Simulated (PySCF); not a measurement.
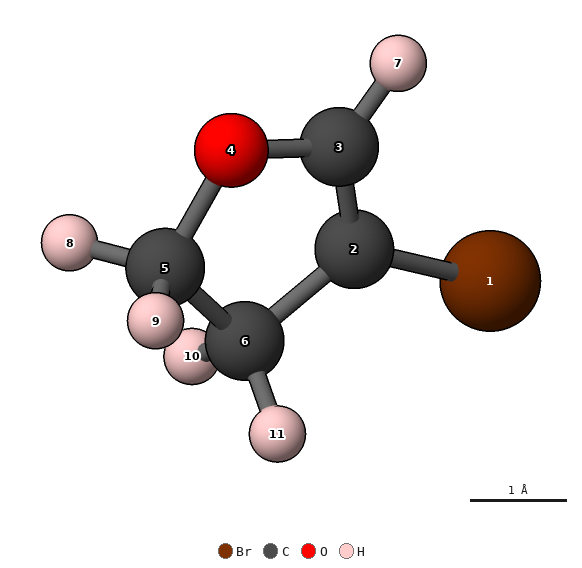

Fig. 1: The input geometry (ball-and-stick view, seen at a tilt; atoms are numbered from 1 in the order of the input). Bond lengths as drawn: Br–C 1.88 Å, C–C 1.33 to 1.54 Å, C–H 1.07 to 1.09 Å and C–O 1.35 to 1.43 Å.

NMR shielding calculation of C₄H₅BrO

- system: C₄H₅BrO, SMILES BrC1=COCC1
- method: GIAO PBE0/def2-SVP NMR shielding, non-relativistic, gas phase (PySCF 2.14.0)

The geometry comes from this level: GFN2-xTB. It belongs to a series of runs on one base structure; here: PBE0/def2-SVP; grid level 1; guess atom. Figures and captions count atoms from 1; the log counts them from 0 in places.

### Input
```
{"job": {"kind": "nmr", "xc": "PBE0", "basis": "def2-SVP", "pop": true, "scf": {"guess": "atom"}, "grid": 1}, "charge": 0, "multiplicity": 1}
Br     2.698573     0.220744    -1.154990
C      0.973073     0.293480    -0.418762
C      0.275749     1.386179    -0.127337
O     -0.946062     1.129776     0.397567
C     -1.108491    -0.293877     0.473399
C      0.179456    -0.937065    -0.073885
H      0.531331     2.422781    -0.243666
H     -1.990888    -0.559168    -0.115370
H     -1.293077    -0.551846     1.519849
H     -0.004220    -1.557257    -0.953613
H      0.689980    -1.551076     0.670843
```

The first line tells a small driver script what to run in PySCF; the rest is the geometry in Å.

Hardware: 1 CPU thread, shared host.

Command:
```bash
OMP_NUM_THREADS=1 python <driver script> task.json out
```

### What the program printed
```
final grid: 45592 points
cycle   1  E = -2803.5557530516  dE =  1.827e+00  |g| = 8.248e-01  |ddm| = 3.921e+00
cycle   2  E = -2803.4689871415  dE =  8.677e-02  |g| = 1.014e+00  |ddm| = 2.041e+00
cycle   3  E = -2803.7328138569  dE = -2.638e-01  |g| = 9.437e-02  |ddm| = 1.293e+00
cycle   4  E = -2803.7343637033  dE = -1.550e-03  |g| = 4.460e-02  |ddm| = 1.338e-01
cycle   5  E = -2803.7347087580  dE = -3.451e-04  |g| = 1.398e-02  |ddm| = 4.252e-02
cycle   6  E = -2803.7347404188  dE = -3.166e-05  |g| = 5.897e-03  |ddm| = 1.637e-02
cycle   7  E = -2803.7347470894  dE = -6.671e-06  |g| = 1.486e-03  |ddm| = 6.341e-03
cycle   8  E = -2803.7347476134  dE = -5.240e-07  |g| = 2.757e-04  |ddm| = 1.698e-03
cycle   9  E = -2803.7347476291  dE = -1.568e-08  |g| = 1.041e-04  |ddm| = 3.707e-04
cycle  10  E = -2803.7347476318  dE = -2.711e-09  |g| = 1.631e-05  |ddm| = 1.273e-04
cycle  11  E = -2803.7347476319  dE = -5.821e-11  |g| = 5.480e-06  |ddm| = 2.193e-05
converged SCF energy = -2803.7347476319

GIAO shielding tensors (ppm)
atom      isotropic    diamagn.    paramagn.     s11        s22        s33       span
  0 Br    2364.366    3118.128    -753.762   1933.131   2232.843   2927.123    993.992
  1 C       88.674     261.472    -172.798     15.634    118.966    131.422    115.789
  2 C       52.141     250.766    -198.624    -37.453     86.953    106.924    144.378
  3 O      220.356     394.615    -174.259    146.467    211.571    303.030    156.564
  4 C      128.816     245.714    -116.898     87.645    118.164    180.638     92.993
  5 C      159.502     249.784     -90.282    129.749    161.761    186.997     57.248
  6 H       25.775      30.680      -4.905     23.031     24.565     29.728      6.697
  7 H       27.423      29.596      -2.173     23.047     26.703     32.519      9.472
  8 H       27.422      29.599      -2.177     23.050     26.701     32.516      9.467
  9 H       29.043      30.138      -1.095     24.613     28.215     34.302      9.688
 10 H       29.045      30.142      -1.097     24.612     28.221     34.303      9.691
```

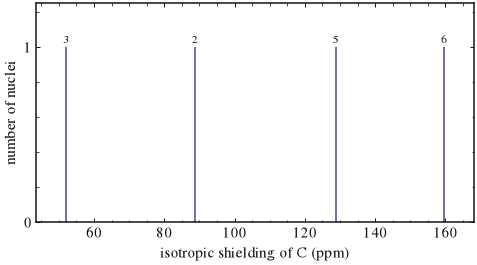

Fig. 2: Isotropic shieldings of the carbon nuclei in this fixed geometry, labelled by atom number; shielding grows to the right, so chemical shift grows to the left. The least shielded is C3 (52.1 ppm), the most shielded C6 (159.5 ppm).

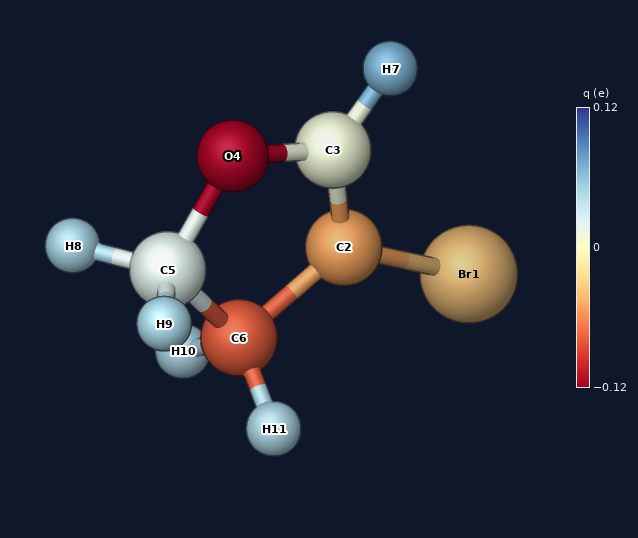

Fig. 3: Hirshfeld charges, as the colour of each atom (ball-and-stick view, seen at a tilt; atoms are numbered from 1 in the order of the input). By element: Br −0.04, C −0.08 to +0.02, O −0.12 and H +0.04 to +0.07 e.

### Summary

| quantity | value |
| --- | --- |
| outcome | converged |
| total energy | −2803.734748 hartree |
| HOMO | −6.09 eV |
| LUMO | 0.58 eV |
| dipole moment | 1.47 D |
| isotropic shielding, Br | 2364.4 ppm |
| isotropic shielding, C | 52.1 to 159.5 ppm |
| isotropic shielding, O | 220.4 ppm |
| isotropic shielding, H | 25.8 to 29.0 ppm |
| wall time | 8.3 s |
| peak memory | 0.78 GiB |

Settings chosen away from the usual ones: PBE0/def2-SVP; grid level 1; guess atom. Spin–orbit coupling is left out, which matters for the heavy atoms.

Hardware: one thread of Arm Neoverse V2. The machine was shared with other jobs.
